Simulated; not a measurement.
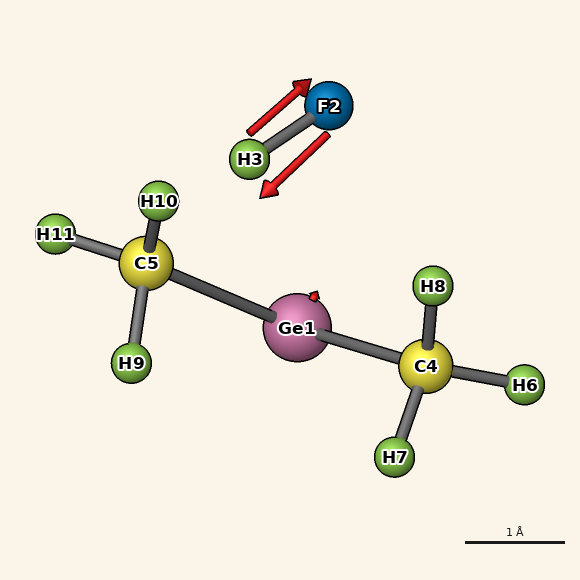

Arrows show the forces on the atoms, 0.5 Å of arrow for 1 eV/Å; forces under a tenth of the largest aren't drawn. Level of theory: PBE0-D4/def2-SVP.

> On which atom is the force largest, and how large is it?

On F2: 2.08 eV/Å.

> Which bond do the forces act along most?

F2–H3, now 1.103 Å: the forces pull its atoms together, so a first step downhill shortens it.

List the force components in the frame of the picture (x right, y up, z towards the viewer), in eV/Å.

| atom | Fx | Fy | Fz |
| --- | --- | --- | --- |
| Ge1 | 0.11 | 0.21 | −0.03 |
| F2 | −1.39 | −1.32 | 0.80 |
| H3 | 1.28 | 1.12 | −0.76 |
| C4 | 0.01 | −0.01 | 0.03 |
| C5 | 0.01 | 0.00 | 0.00 |
| H6 | −0.02 | 0.00 | 0.01 |
| H7 | 0.01 | 0.03 | −0.02 |
| H8 | 0.00 | −0.02 | −0.02 |
| H9 | 0.00 | −0.01 | 0.00 |
| H10 | 0.00 | 0.00 | 0.00 |
| H11 | 0.00 | 0.00 | −0.01 |

The PBE0-D4/def2-SVP run behind this (11 atoms in its input) needed 44 s on 8 threads of Arm Neoverse V1. The command was `dft run in.yaml --threads 8 --pin off --events-out ev --progress --plain --max-ram 19148MiB`. The host was shared with other jobs. The program was a development build.
